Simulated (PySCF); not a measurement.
# CH5B, SMILES `CB`: electronic structure

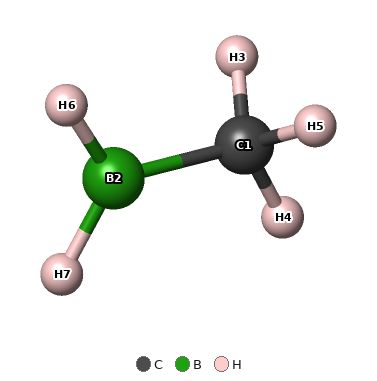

The molecule, with its atoms numbered as below. No frequency check shows the geometry to be a minimum.

Coordinates in Å:

```
C1       0.6827   -0.0105    0.0004
B2      -0.8828   -0.0054    0.0001
H3       1.0611    0.5295   -0.8690
H4       1.1404   -0.9960    0.0045
H5       1.0630    0.5380    0.8616
H6      -1.4492    1.0190    0.0005
H7      -1.4975   -1.0005   -0.0005
```

Part 1: Bonding charge

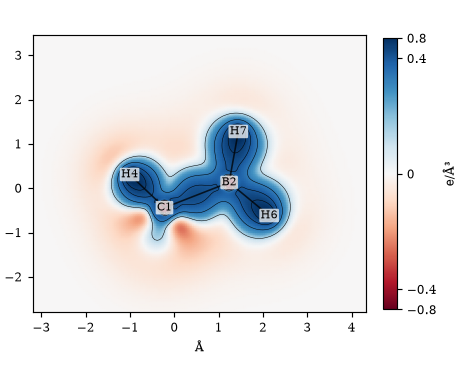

Deformation density (molecule less spherical, spin-averaged free atoms) in the plane of C1, B2, H4, H6 and H7; colour scale in e/Å³, logarithmic beyond ±0.1; blue: gain, red: loss.

Method: PBE/def2-TZVP; geometry: GFN2-xTB; program: PySCF.

How much density has each bond in this plane gained at its critical point, relative to the free atoms?

Answer. C1–H4: +0.66 e/Å³ at the bond critical point (bond length 1.09 Å, Mayer order 1.0). B2–H7: +0.51 e/Å³ at the bond critical point (bond length 1.17 Å, Mayer order 1.0). B2–H6: +0.51 e/Å³ at the bond critical point (bond length 1.17 Å, Mayer order 1.0). C1–B2: +0.44 e/Å³ at the bond critical point (bond length 1.56 Å, Mayer order 1.1). In all, 1.5 electrons gather in the regions of gain relative to the promolecule.

Where do the Hirshfeld charges lie?

Answer. The highest Hirshfeld charge is on B2 (+0.16 e), the lowest on C1 (−0.17 e).

```json
{"atom": "C1", "charge (e)": "−0.17"}
{"atom": "B2", "charge (e)": "+0.16"}
{"atom": "H3", "charge (e)": "+0.05"}
{"atom": "H4", "charge (e)": "+0.04"}
{"atom": "H5", "charge (e)": "+0.05"}
{"atom": "H6", "charge (e)": "−0.06"}
{"atom": "H7", "charge (e)": "−0.06"}
```

Part 2: Bond critical points

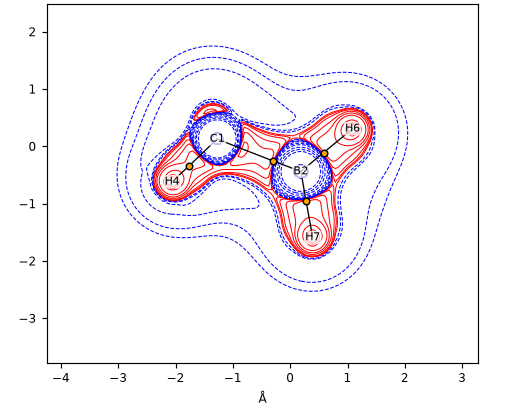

Negative Laplacian of the density (−∇²ρ) in the plane of C1, B2, H4, H6 and H7 (solid red lines positive, dashed blue lines negative, contours at ±0.02 to ±8 a.u.), with bond paths and bond critical points (dots).

Sort the bonds in the plane by the sign of ∇²ρ at their critical points.

Answer. Concentrated (∇²ρ < 0): C1–H4 (−0.91 a.u.); B2–H7 (−0.39 a.u.); B2–H6 (−0.38 a.u.); C1–B2 (−0.33 a.u.). At none is it depleted.

Where along C1–B2 does the critical point lie?

Answer. 1.04 Å from C1 and 0.53 Å from B2.

Part 3: Electrostatic potential

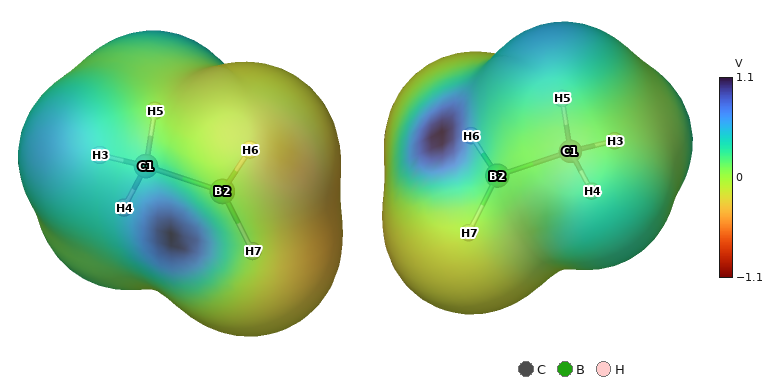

Electrostatic potential on the surface of electron density 0.001 a.u. (back view left, front view right).

Where are the extremes of the potential on the surface?

Answer. Highest: 1.08 V, over B2, off the plane of its three bonds (1.7 Å), and at like points elsewhere. Further maxima include 0.59 V, 1.4 Å from H3; 0.39 V, 1.4 Å from H4. Lowest: −0.44 V, near H6 (1.74 Å) and H7 (1.91 Å), over B2 (2.1 Å). Further minima include −0.22 V, 1.5 Å from H7; −0.21 V, 1.5 Å from H6. The surface is sampled at points, so like sites can differ by a few per cent and only the strongest of them is named.

What volume does the surface enclose, and what is the dipole moment?

Answer. About 67 Å³; the dipole moment is 0.7 D.

Part 4: In an electric field

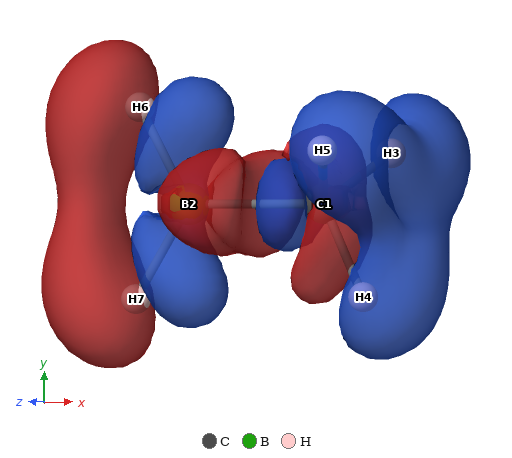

Change of the electron density in a uniform field of 0.21 V/Å, surfaces at ±0.0015 e/Å³ (red: gain, blue: loss).

Computed with PySCF, PBE/def2-TZVP, geometry: GFN2-xTB. A basis without diffuse functions makes polarisabilities too small.

Along which Cartesian direction does the field point?

Answer. Along +x: electrons gather on the −x side, against the field.

How large is the response?

Answer. The induced dipole is 0.34 D (along the field); α along this axis, from the fields in both directions, is 33 bohr³ (4.9 Å³).

Which atoms gain and lose the most charge?

Answer. Electrons gather most on B2 (Hirshfeld charge changes by −0.006 e) and leave H4 most (+0.005 e); 0.031 electrons are displaced in all.

Part 5: Removing or adding an electron

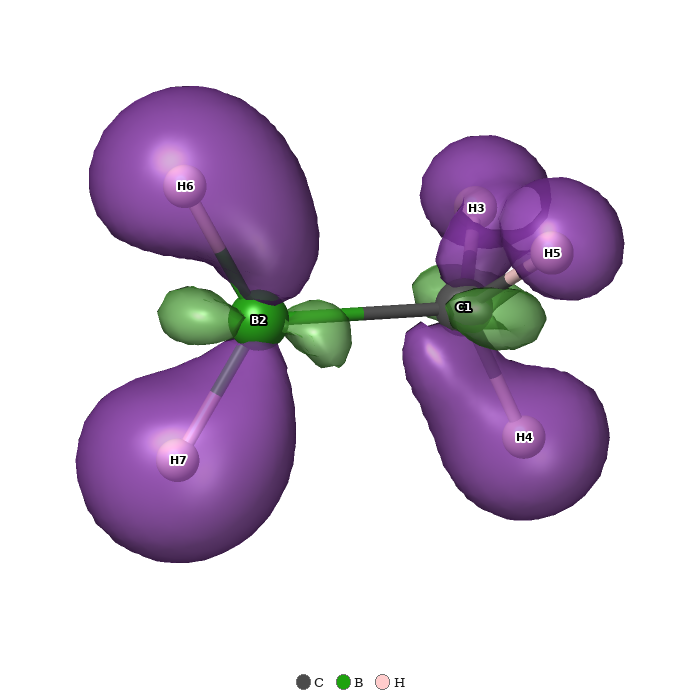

Fukui function f⁻ = ρ(N) − ρ(N−1) at fixed geometry, surfaces at ±0.04 e/Å³ (purple positive, green negative).

Level of theory: PBE/def2-TZVP (PySCF), at a geometry from GFN2-xTB.

Which atoms respond most to the removal of an electron?

Answer. f⁻ (Hirshfeld-condensed) is largest on B2 (0.21), H7 (0.20) and H6 (0.18); the vertical ionisation energy is 11.42 eV. Condensed values hint at sites of electrophilic attack but needn't mark the atom that reacts. Shares this close don't rank the sites. Orbital relaxation makes it negative in places (0.07 e in all).

Time and hardware: 3 timed runs behind this (inputs of 7 atoms) needed 6.1 to 44 s of wall time each, on one thread of Arm Neoverse V1. The hosts were shared with other jobs.
